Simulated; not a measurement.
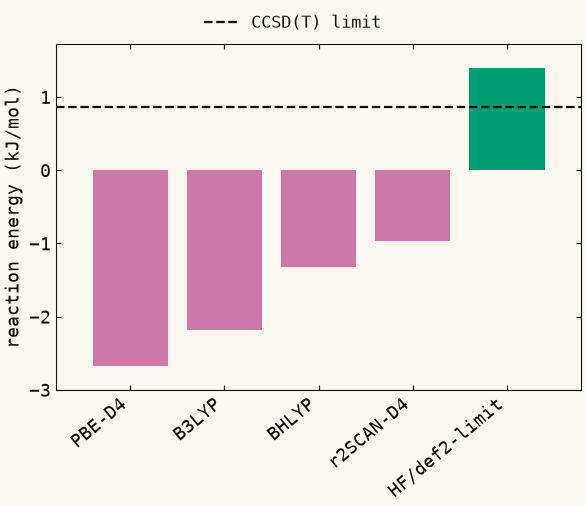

Electronic reaction energy of BSiNH₆O (OBN[SiH3]) + C₂H₇N (CCN) → C₂H₉NSi (CCN[SiH3]) + BNH₄O (NBO) (SMILES in brackets) at several levels (functionals in def2-TZVPP unless a basis is named), isolated molecules at PBE0-D4 triple-zeta geometries, minima by their frequencies, no zero-point or thermal terms. The line is frozen-core CCSD(T) at the basis limit (MP2 extrapolated from triple and quadruple zeta, plus CCSD(T) less MP2 in a smaller set). No dispersion term is added to B3LYP and BHLYP.

### Which level comes closest to the line (CCSD(T) limit), and which misses most?

Closest HF/def2-limit (1.4 kJ/mol), against 0.9 kJ/mol; farthest PBE-D4 (−2.7 kJ/mol).

### Give the values.

```
        level  kJ/mol  less CCSD(T) limit
       PBE-D4    −2.7                −3.5
        B3LYP    −2.2                −3.0
        BHLYP    −1.3                −2.2
    r2SCAN-D4    −1.0                −1.8
HF/def2-limit     1.4                 0.5
CCSD(T) limit     0.9                 0.0
```

Known limits of this run: one conformer of each flexible molecule.
